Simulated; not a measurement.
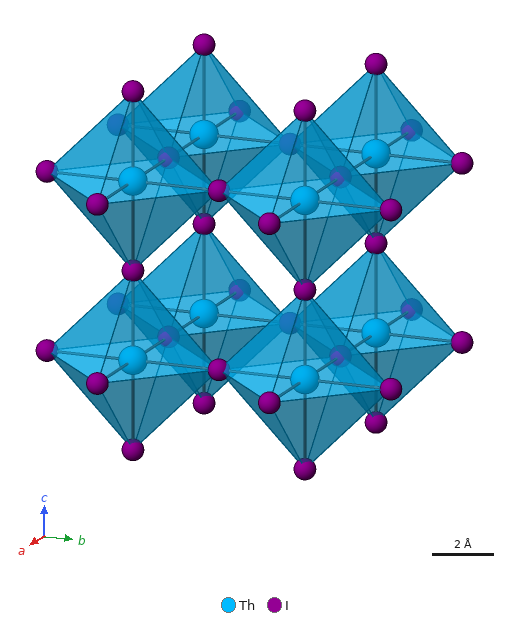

The structure as given in the input (polyhedral view of the cell of the calculation, seen slightly off an axis; polyhedra are completed across the faces of the cell).

Single-point calculation of ThI3

- system: ThI3 (Pm-3m, 4 atoms in the cell)
- method: DFT, PBE, plane waves, PAW

The structure was built on a prototype by a generator; it need not be a known phase.

Input file
```yaml
crystal:
  lattice:
    - [6.1773768192, 0.0, 0.0]
    - [0.0, 6.1773768192, 0.0]
    - [0.0, 0.0, 6.1773768192]
  atoms:
    - { symbol: Th, position: [0.0, 0.0, 0.0] }
    - { symbol: I, position: [0.5, 0.0, 0.0] }
    - { symbol: I, position: [0.0, 0.0, 0.5] }
    - { symbol: I, position: [0.0, 0.5, 0.0] }
basis:
  ecutwfc: 420
  ecutrho_ratio: 4
kpoints:
  mp_grid: { grid: [6, 6, 6] }
hamiltonian:
  xc: pbe
scf:
  occupations: { method: fixed }
  max_iter: 75
output:
  forces: true
  stress: true
```

Machine: 2 threads of Arm Neoverse V2, 24 GiB of memory available, shared host.

Run as:
```bash
dft run input.yaml --threads 2 --pin off --max-ram 3072MiB --backend cpu --events-out ev --progress --plain --runs-dir out
```

What the program printed
```
Error: inconsistent input (scf.occupations.method, magnetization): a σ = 0 step fill (method: fixed, or a smearing width below the step floor) cannot realise an odd electron count (63) without a locked total moment — the per-k integer fill puts the same N_el/2 bands in each spin channel; set magnetization.spin_polarized: true with magnetization.spin_locking.lock_magnetization: hard and an odd magnetization.initial_magnetization (the unpaired electron then fills one channel), or use a smearing method with a finite width, such as fermi_dirac
```

Outcome

| quantity | value |
| --- | --- |
| outcome | refused by the program |
| space group (tolerance 0.01 Å) | Pm-3m (221) |

Diagnosis

A setting was made wrong on purpose: fixed occupations whatever the gap (`scf.occupations`). Fixed occupations are valid only where a gap stays open. The program refused the input: “inconsistent input (scf.occupations.method, magnetization): a σ = 0 step fill (method: fixed, or a smearing width below the step floor) cannot realise an odd electron count (63) without a locked total moment — the per-k integer fill puts the same N_el/2 bands in each spin channel …”

Run time: the run behind this (4 atoms in its input) lasted 0.05 s of wall time on 2 threads of Arm Neoverse V2. The machine was shared, and the program was a development build.
